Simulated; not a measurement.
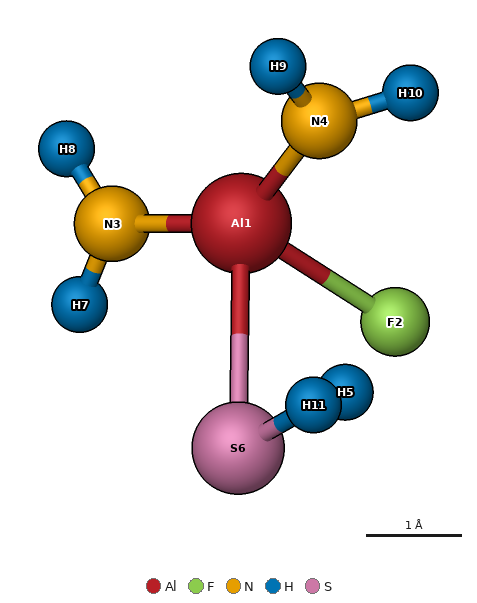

The input geometry (ball-and-stick view, seen at a tilt; atoms are numbered from 1 in the order of the input). Sticks mark near contacts.

# Run report: AlN2H6SF, geometry relaxation

System: AlN2H6SF.
Method: RKS PBE-D4/6-31G*.

The input holds or restrains some coordinates. It belongs to a series of runs on one base structure; here: pulled along the bonds that form and break, towards end B. Figures and captions count atoms from 1; the log counts them from 0 in places.

**The input**
```yaml
crystal:
  periodic: [false, false, false]
  atoms:
    - { symbol: Al, position_ang: [0.0692, -0.2534, 0.2542] }
    - { symbol: F, position_ang: [1.0844, -0.4757, -1.5847] }
    - { symbol: "N", position_ang: [1.256, -0.218, 1.5635] }
    - { symbol: "N", position_ang: [-1.5296, -0.922, -0.1169] }
    - { symbol: H, position_ang: [0.7802, 0.6826, -1.4715] }
    - { symbol: S, position_ang: [0.0716, 2.1742, -0.7813] }
    - { symbol: H, position_ang: [2.0588, 0.3986, 1.5481] }
    - { symbol: H, position_ang: [1.3356, -0.8393, 2.3549] }
    - { symbol: H, position_ang: [-2.3528, -0.8834, 0.4671] }
    - { symbol: H, position_ang: [-1.6837, -1.5953, -0.8562] }
    - { symbol: H, position_ang: [-1.0896, 1.9317, -1.3772] }
basis:
  gaussian: { orbitals: "6-31G*" }
hamiltonian:
  xc: pbe
  dispersion: d4
relax:
  f_tol: 0.15
  max_steps: 25
  restrain:
    - { distance: [0, 5], at: 2.26, k: 30.0 }
    - { distance: [4, 1], at: 0.88, k: 30.0 }
    - { distance: [0, 1], at: 3.08, k: 30.0 }
    - { distance: [4, 5], at: 2.66, k: 30.0 }
output:
  orbitals: {}
```

Hardware: 2 threads of Intel Xeon (Sapphire Rapids), 16 GiB of memory available, shared host.

Run as:
```bash
dft run input.yaml --threads 2 --pin off --max-ram 3072MiB --backend cpu --events-out ev --progress --plain --runs-dir out
```

**Log**
```
The last accepted step is kept in [file] (removed where the run ends without a failure and the disk answers)
Engine: dft, x86_64-unknown-linux-gnu
Functional definition: PBE
  parameter kappa = 0.804
  parameter beta = 0.06672455060314922
  exchange = pbe_x(kappa = kappa, mu = beta*pi^2/3)
  correlation = pbe_c(beta = beta)
1178 factors; their error is unknown
mean field evaluation 1: about -23196.4523 eV, gradient 9.4e1 eV
mean field evaluation 2: about -23137.1811 eV, gradient 1.7e2 eV
mean field evaluation 4: about -23213.2592 eV, gradient 1.5e1 eV
mean field evaluation 8: about -23213.8333 eV, gradient 6.9e-2 eV
mean field evaluation 16: about -23213.7868 eV, gradient 9.9e-5 eV
mean field -23213.78677346 eV, -853.0909290549 hartree, gradient 2.0e-5 eV, S^2 0.000000; 0 other end points of the search recorded, 0 dependent functions left out
the calculation of the forces begins
reference -23213.78682217 eV, -853.0909308450 hartree; 29, 29 occupied and 66, 66 virtual orbitals, 1178 factors
relax step   1: F+E_penalty+E_count = -23214.01201069 eV  Δ(F+E_penalty+E_count) = +0.000e0 eV  max|allowed force component| = 1.793e0 eV/Å  E_restraint = 29.12829156 eV  max|allowed force component, restraints' pulls added| = 3.107e1 eV/Å  Δτ_max = 0.0000 Å  (28 SCF iters, accepted)
  distance Al 0 - S 5 = 2.6392 Å
  distance H 4 - F 1 = 1.2029 Å
  distance Al 0 - F 1 = 2.1123 Å
  distance H 4 - S 5 = 1.7898 Å
these checks for a lower state are left out or cut short: starts, cluster_reference, orbital_swaps, neighbouring_geometries, increment
1178 factors; their error is unknown
mean field -23213.54805881 eV, -853.0821564533 hartree, gradient 2.3e-5 eV, S^2 0.000000; 0 other end points of the search recorded, 0 dependent functions left out
[... from here on the field's lines of each further geometry are left out, up to the last ...]
relax step   2: F+E_penalty+E_count = -23213.77015307 eV  Δ(F+E_penalty+E_count) = +2.419e-1 eV  max|allowed force component| = 1.651e0 eV/Å  E_restraint = 13.30375144 eV  max|allowed force component, restraints' pulls added| = 1.961e1 eV/Å  Δτ_max = 0.1948 Å  (34 SCF iters, accepted)
relax step   3: F+E_penalty+E_count = -23213.69454141 eV  Δ(F+E_penalty+E_count) = +7.561e-2 eV  max|allowed force component| = 1.867e0 eV/Å  E_restraint = 3.71385190 eV  max|allowed force component, restraints' pulls added| = 8.663e0 eV/Å  Δτ_max = 0.1949 Å  (34 SCF iters, accepted)
relax step   4: F+E_penalty+E_count = -23213.57083410 eV  Δ(F+E_penalty+E_count) = +1.237e-1 eV  max|allowed force component| = 3.947e0 eV/Å  E_restraint = 0.11444088 eV  max|allowed force component, restraints' pulls added| = 3.956e0 eV/Å  Δτ_max = 0.1948 Å  (28 SCF iters, accepted)
relax step   5: F+E_penalty+E_count = -23213.78792183 eV  Δ(F+E_penalty+E_count) = -2.171e-1 eV  max|allowed force component| = 2.122e0 eV/Å  E_restraint = 0.02387572 eV  max|allowed force component, restraints' pulls added| = 1.141e0 eV/Å  Δτ_max = 0.1947 Å  (29 SCF iters, accepted)
relax step   6: F+E_penalty+E_count = -23213.89199044 eV  Δ(F+E_penalty+E_count) = -1.041e-1 eV  max|allowed force component| = 1.358e0 eV/Å  E_restraint = 0.03816949 eV  max|allowed force component, restraints' pulls added| = 3.536e-1 eV/Å  Δτ_max = 0.2000 Å  (34 SCF iters, accepted)
relax step   7: F+E_penalty+E_count = -23213.91648952 eV  Δ(F+E_penalty+E_count) = -2.450e-2 eV  max|allowed force component| = 3.884e-1 eV/Å  E_restraint = 0.09222283 eV  max|allowed force component, restraints' pulls added| = 2.539e0 eV/Å  Δτ_max = 0.1934 Å  (36 SCF iters, rejected (line search))
relax step   8: F+E_penalty+E_count = -23213.91800082 eV  Δ(F+E_penalty+E_count) = -2.601e-2 eV  max|allowed force component| = 1.379e0 eV/Å  E_restraint = 0.03684296 eV  max|allowed force component, restraints' pulls added| = 1.984e-1 eV/Å  Δτ_max = 0.0967 Å  (29 SCF iters, accepted)
the calculation of the forces begins
reference -23213.71530945 eV, -853.0883028008 hartree; 29, 29 occupied and 66, 66 virtual orbitals, 1178 factors
relax step   9: F+E_penalty+E_count = -23213.92961047 eV  Δ(F+E_penalty+E_count) = -1.161e-2 eV  max|allowed force component| = 1.454e0 eV/Å  E_restraint = 0.03464361 eV  max|allowed force component, restraints' pulls added| = 4.623e-2 eV/Å  Δτ_max = 0.1000 Å  (29 SCF iters, accepted)
  distance Al 0 - S 5 = 2.2541 Å
  distance H 4 - F 1 = 0.9266 Å
  distance Al 0 - F 1 = 3.0710 Å
  distance H 4 - S 5 = 2.6555 Å
1178 factors; their error is unknown
mean field evaluation 96: about -23213.7153 eV, gradient 1.2e-4 eV
```

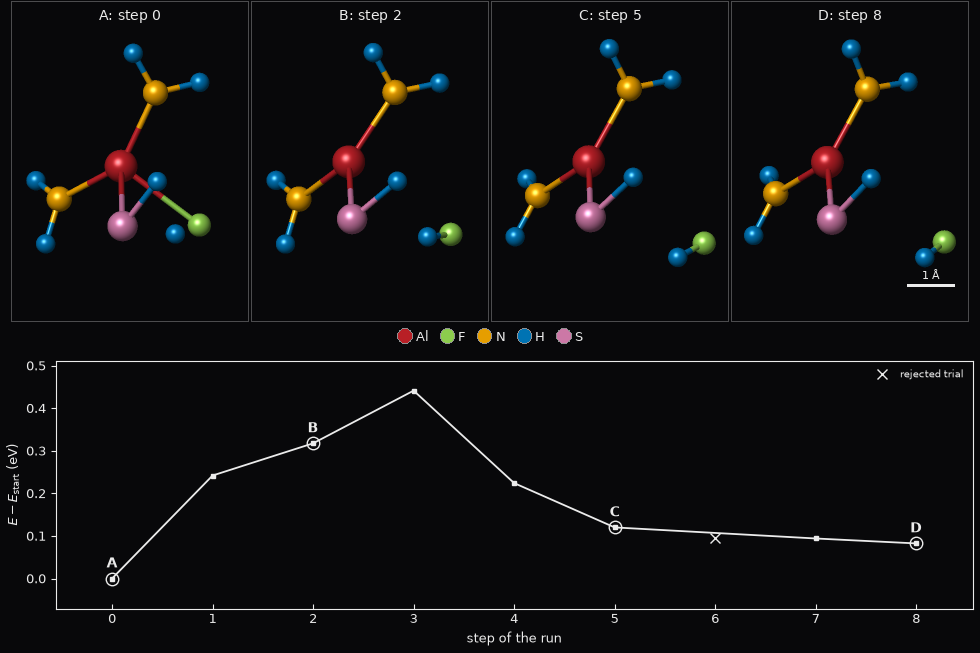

Frames of the restrained relaxation (ball-and-stick view, seen at a tilt) above the curves, on which the letters mark them (the first geometry is step 0 here and step 1 in the log).

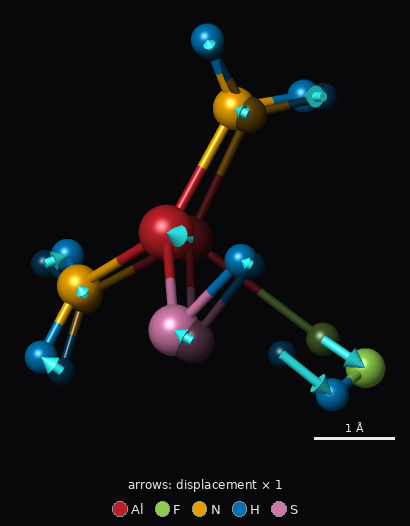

Start (faint) and end (solid) with the displacements as teal arrows, at true length (ball-and-stick view, seen at a tilt). The two geometries are laid on each other by the best rigid fit. After 8 geometry steps the energy has risen by 0.082 eV. The largest force component goes from 1.8 to 1.5 eV/Å. The line search rejected the trial step at point 6 (counted from 0) and went back. H5 moves most after the best rigid fit: 0.84 Å. Largest moves by element: H 0.84 Å, F 0.66 Å, Al 0.48 Å, S 0.27 Å, N 0.20 Å. Among the contacts that change: Al1–F2 2.112 → 3.071 Å, Al1–S6 2.639 → 2.254 Å, F2–H5 1.203 → 0.927 Å, S6–H11 1.328 → 1.360 Å. New bonds form: F2–H5 (1.20 → 0.93 Å). Among the angles that change: N4–Al1–S6 105.4° → 120.6°, N3–Al1–N4 140.2° → 126.1°, N3–Al1–S6 105.8° → 113.0°. (Atoms are counted from 1 in the order of the input.)

```
mean field -23213.71526436 eV, -853.0883011439 hartree, gradient 1.0e-5 eV, S^2 0.000000; 1 other end points of the search recorded, 0 dependent functions left out
the calculation of the forces begins
reference -23213.71530945 eV, -853.0883028008 hartree; 29, 29 occupied and 66, 66 virtual orbitals, 1178 factors
Total energy: -23213.92965556 eV, -853.0961798751 hartree
Atom 0 at    -0.157496     0.133277     0.435032 Å, force     0.147369     0.058405    -0.317374 eV/Å
Atom 1 at     1.311555    -0.475726    -2.192161 Å, force    -0.083035    -1.312810     0.137625 eV/Å
Atom 2 at     1.114380    -0.162054     1.646732 Å, force     0.029024     0.008333     0.003261 eV/Å
Atom 3 at    -1.555478    -0.934937     0.086795 Å, force     0.021976     0.032544     0.045583 eV/Å
Atom 4 at     1.282086     0.447612    -2.119940 Å, force    -0.117587     1.454087     0.175337 eV/Å
Atom 5 at     0.008453     2.159331    -0.538980 Å, force     0.055487    -0.232536     0.002588 eV/Å
Atom 6 at     1.898564     0.466168     1.819474 Å, force    -0.002295    -0.007073    -0.002082 eV/Å
Atom 7 at     1.234684    -1.036973     2.155417 Å, force    -0.040043     0.012135    -0.021333 eV/Å
Atom 8 at    -2.478070    -0.816084     0.500852 Å, force    -0.012686    -0.024005    -0.029103 eV/Å
Atom 9 at    -1.532934    -1.745487    -0.529071 Å, force     0.006053     0.014111     0.007661 eV/Å
Atom 10 at    -1.125644     1.964874    -1.264152 Å, force    -0.004262    -0.003193    -0.002162 eV/Å
Dipole moment:    -0.173062    -0.219215     0.154758 e Å
```

**Trajectory as extended XYZ (Å, eV, eV/Å), 9 frames, from step=1 to step=9**
```
11
Properties=species:S:1:pos:R:3:forces:R:3 step=1 energy=-23214.01201
Al    0.0692   -0.2534    0.2542    0.7608   0.9894  -1.7931
F     1.0844   -0.4757   -1.5847   -1.0978   1.0622   1.5719
N     1.2560   -0.2180    1.5635   -0.0654  -0.0645   0.1312
N    -1.5296   -0.9220   -0.1169   -0.0719  -0.1817   0.1029
H     0.7802    0.6826   -1.4715    0.1881   0.0189  -0.3974
S     0.0716    2.1742   -0.7813    1.1616  -1.4588   0.5428
H     2.0588    0.3986    1.5481    0.1784   0.3034  -0.0799
H     1.3356   -0.8393    2.3549   -0.1135  -0.3664   0.2418
H    -2.3528   -0.8834    0.4671   -0.2375   0.1029   0.3429
H    -1.6837   -1.5953   -0.8562    0.0790  -0.2375  -0.2882
H    -1.0896    1.9317   -1.3772   -0.7819  -0.1679  -0.3748
11
Properties=species:S:1:pos:R:3:forces:R:3 step=2 energy=-23213.77015
Al   -0.0116   -0.1322    0.3477    0.3546   1.3619  -1.5381
F     1.1624   -0.4761   -1.7340   -1.0496   1.4648   1.2573
N     1.2569   -0.2156    1.5711   -0.0200  -0.0355   0.1200
N    -1.5364   -0.9203   -0.1083    0.0809  -0.3022  -0.0863
H     0.8584    0.5221   -1.5493    0.5833  -0.7056  -0.6775
S     0.0074    2.2144   -0.6649    0.6427  -1.6512   0.5961
H     2.0605    0.4016    1.5486    0.1389   0.2790  -0.0248
H     1.3353   -0.8441    2.3572   -0.0606  -0.3809   0.2024
H    -2.3605   -0.8860    0.4690   -0.4787   0.0650   0.3595
H    -1.6776   -1.5947   -0.8578    0.2110  -0.0372  -0.0159
H    -1.0948    1.9309   -1.3793   -0.4025  -0.0581  -0.1928
11
Properties=species:S:1:pos:R:3:forces:R:3 step=3 energy=-23213.69454
Al   -0.1029    0.0044    0.4525    0.1386   1.0074  -1.3629
F     1.2328   -0.4802   -1.8659    0.1092  -1.4372   0.1928
N     1.2574   -0.2156    1.5727   -0.1544   0.0397   0.0030
N    -1.5372   -0.9208   -0.1032    0.1825  -0.0084   0.2180
H     0.9438    0.3810   -1.6501   -0.2846   1.8670  -0.0188
S    -0.0557    2.2256   -0.5461    0.1105  -1.4306   0.4074
H     2.0611    0.4051    1.5488    0.0788   0.2222   0.0305
H     1.3348   -0.8497    2.3577   -0.0506  -0.3140   0.1016
H    -2.3672   -0.8870    0.4708   -0.5111  -0.0214   0.1985
H    -1.6706   -1.5943   -0.8577    0.3426   0.0507   0.1065
H    -1.0963    1.9315   -1.3794    0.0385   0.0245   0.1233
11
Properties=species:S:1:pos:R:3:forces:R:3 step=4 energy=-23213.57083
Al   -0.1866    0.1289    0.5349    0.2375  -0.2347  -0.9884
F     1.3045   -0.5252   -1.9880    0.9319  -3.6736  -0.5702
N     1.2413   -0.2044    1.5712   -0.2801   0.1463  -0.0379
N    -1.5368   -0.9126   -0.0796    0.0354   0.2869   0.5591
H     1.0450    0.3022   -1.7968   -1.0372   3.9471   0.6787
S    -0.1243    2.1977   -0.4106   -0.1209  -0.4662  -0.1987
H     2.0518    0.4147    1.5516   -0.0411   0.1043   0.0701
H     1.3250   -0.8596    2.3458   -0.0857  -0.1348  -0.0960
H    -2.3890   -0.8851    0.4745   -0.3212  -0.1002  -0.0412
H    -1.6429   -1.5869   -0.8391    0.3938   0.0995   0.1785
H    -1.0879    1.9303   -1.3639    0.2876   0.0256   0.4460
11
Properties=species:S:1:pos:R:3:forces:R:3 step=5 energy=-23213.78792
Al   -0.1912    0.1235    0.5075    0.3850  -0.1734  -0.6290
F     1.3074   -0.5189   -2.0861    0.1347  -1.8942  -0.0668
N     1.1973   -0.1787    1.5964   -0.1366  -0.0263   0.0942
N    -1.5538   -0.9265   -0.0238   -0.2648   0.1968   0.4796
H     1.1594    0.3726   -1.9377   -0.2790   2.1216   0.2871
S    -0.0687    2.1780   -0.4129   -0.2555  -0.3712  -0.3203
H     2.0049    0.4469    1.6082   -0.0928   0.0038   0.0827
H     1.2941   -0.9017    2.3126   -0.0589   0.0434  -0.2242
H    -2.4406   -0.8508    0.4809   -0.0017  -0.1004  -0.1708
H    -1.6192   -1.6447   -0.7453    0.2627   0.0838   0.1338
H    -1.0896    1.9004   -1.2996    0.3069   0.1162   0.3337
11
Properties=species:S:1:pos:R:3:forces:R:3 step=6 energy=-23213.89199
Al   -0.1567    0.0947    0.4217    0.0672   0.0231  -0.2501
F     1.3432   -0.4930   -2.1920   -0.1607  -1.1428   0.0074
N     1.1623   -0.1770    1.5963   -0.0046   0.0022   0.0324
N    -1.5935   -0.9157    0.0414    0.0448   0.0375   0.1203
H     1.3439    0.4031   -1.9469   -0.0482   1.3576   0.2548
S    -0.0403    2.1502   -0.4941   -0.1719  -0.3255  -0.2618
H     1.8897    0.5265    1.7509   -0.0786  -0.1742   0.0401
H     1.3181   -1.0082    2.1733   -0.0520   0.1892  -0.1859
H    -2.4662   -0.8247    0.5608    0.0004  -0.0446  -0.0439
H    -1.6518   -1.6773   -0.6325    0.0758   0.0258   0.0433
H    -1.1486    1.9215   -1.2789    0.3278   0.0518   0.2434
11
Properties=species:S:1:pos:R:3:forces:R:3 step=7 energy=-23213.91649 accepted=F
Al   -0.1683    0.0941    0.4514    0.2548   0.0336  -0.3884
F     1.3821   -0.4802   -2.1381   -0.1844   0.2791   0.2055
N     1.1492   -0.1846    1.6245   -0.3703   0.2615  -0.3267
N    -1.5960   -0.9223    0.0573    0.0540   0.1246   0.1778
H     1.2969    0.4729   -2.1210   -0.0432  -0.1400   0.1300
S    -0.0143    2.1361   -0.4932   -0.2375  -0.2941  -0.2874
H     1.8853    0.4989    1.7658    0.1924   0.1249   0.0660
H     1.3005   -1.0056    2.1902    0.0218  -0.3753   0.2042
H    -2.4763   -0.8233    0.5593   -0.0604  -0.0458  -0.0180
H    -1.6445   -1.6888   -0.6082    0.0778  -0.0512  -0.0244
H    -1.1144    1.9030   -1.2881    0.2951   0.0828   0.2614
11
Properties=species:S:1:pos:R:3:forces:R:3 step=8 energy=-23213.91800
Al   -0.1625    0.1087    0.4263    0.1043   0.0113  -0.2920
F     1.3405   -0.4759   -2.1862   -0.1346  -1.2104   0.0740
N     1.1350   -0.1727    1.6191   -0.0444   0.0465  -0.0453
N    -1.5868   -0.9269    0.0643    0.0628   0.0786   0.0942
H     1.3356    0.4401   -2.0358   -0.0813   1.3792   0.2190
S    -0.0121    2.1522   -0.5163   -0.1113  -0.3074  -0.1473
H     1.8853    0.5021    1.7734   -0.0038  -0.0790   0.0397
H     1.2867   -1.0245    2.1592   -0.0354   0.0572  -0.0673
H    -2.4763   -0.8222    0.5505   -0.0022  -0.0398  -0.0404
H    -1.6141   -1.7174   -0.5772    0.0476   0.0256   0.0261
H    -1.1312    1.9366   -1.2773    0.1984   0.0383   0.1394
11
Properties=species:S:1:pos:R:3:forces:R:3 step=9 energy=-23213.92961
Al   -0.1575    0.1333    0.4350    0.1474   0.0584  -0.3174
F     1.3116   -0.4757   -2.1922   -0.0830  -1.3128   0.1376
N     1.1144   -0.1621    1.6467    0.0290   0.0083   0.0033
N    -1.5555   -0.9349    0.0868    0.0220   0.0325   0.0456
H     1.2821    0.4476   -2.1199   -0.1176   1.4541   0.1753
S     0.0085    2.1593   -0.5390    0.0555  -0.2325   0.0026
H     1.8986    0.4662    1.8195   -0.0023  -0.0071  -0.0021
H     1.2347   -1.0370    2.1554   -0.0400   0.0121  -0.0213
H    -2.4781   -0.8161    0.5009   -0.0127  -0.0240  -0.0291
H    -1.5329   -1.7455   -0.5291    0.0061   0.0141   0.0077
H    -1.1256    1.9649   -1.2642   -0.0043  -0.0032  -0.0022
```

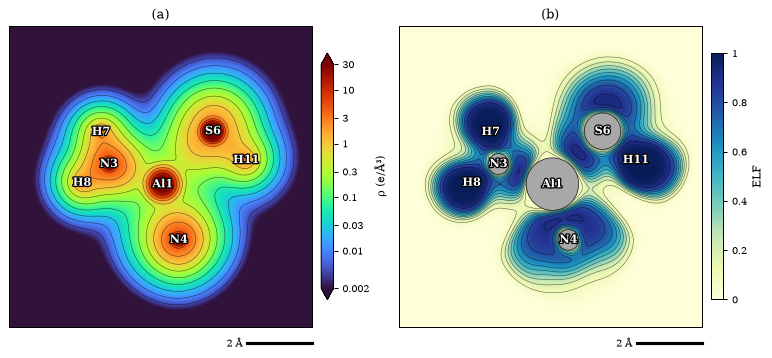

(a) total electron density; (b) electron localisation function on the plane of atoms Al1, S6 and H11. Grey discs, where drawn, cover atomic cores. Al–N (1.78 Å): ρ at the midpoint is about 0.8 e/Å³; the ELF peaks at about 0.90 in the valence shell of N, 0.7 Å from its nucleus, and is about 0.60 at the midpoint. Al–S (2.25 Å): ρ at the midpoint is about 0.61 e/Å³; the ELF peaks at about 0.90 in the valence shell of S, 1.0 Å from its nucleus, and is about 0.90 at the midpoint. S–H (1.36 Å): ρ at the midpoint is about 1.4 e/Å³; the ELF climbs to about 1 towards the hydrogen.

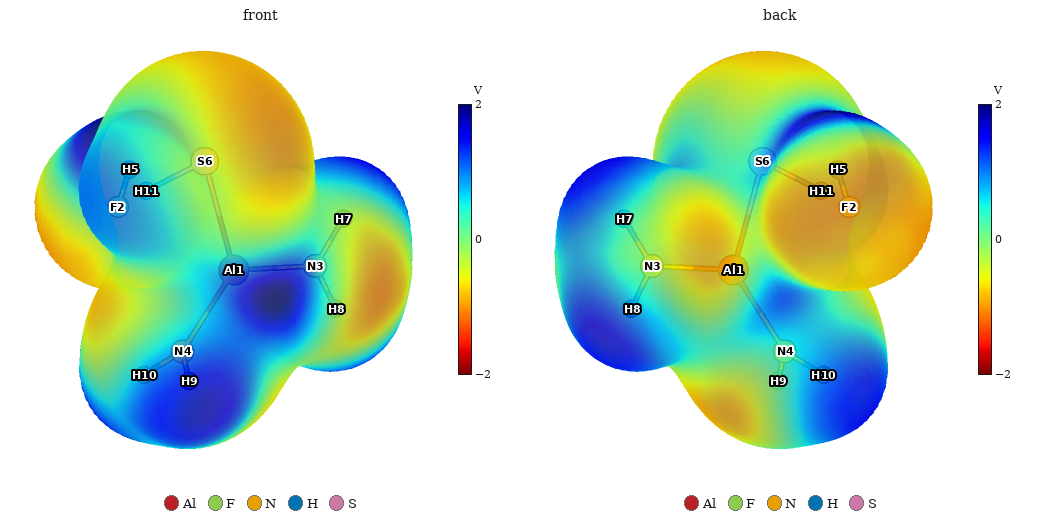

The molecular electrostatic potential painted on the density surface at 0.002 e/bohr³, seen at a tilt and from behind; the colour scale runs from red (negative) to blue (positive). A positive charge is drawn to the negative regions and a negative charge to the positive ones.

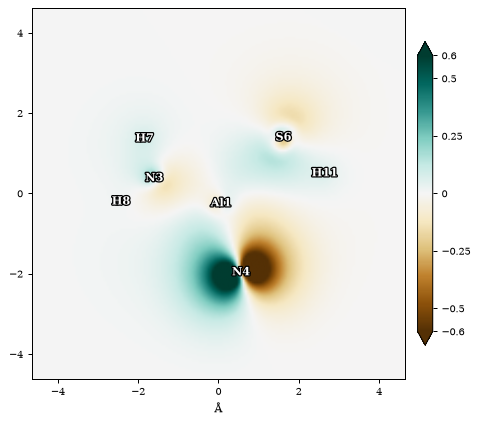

One frontier orbital on the plane of atoms Al1, S6 and H11 (values in Å⁻³ᐟ²; the overall sign is arbitrary). The HOMO, at −5.42 eV.

**Summary**

| quantity | value |
| --- | --- |
| outcome | converged under the restraints of the input |
| total energy | −23213.9297 eV |
| mean-field energy | −23213.7153 eV |
| largest force (length of the vector) at the end, held atoms and coordinates included | 1.469 eV/Å |
| wall time | 14 s (CPU time 26 s) |
| peak memory | 0.17 GiB |
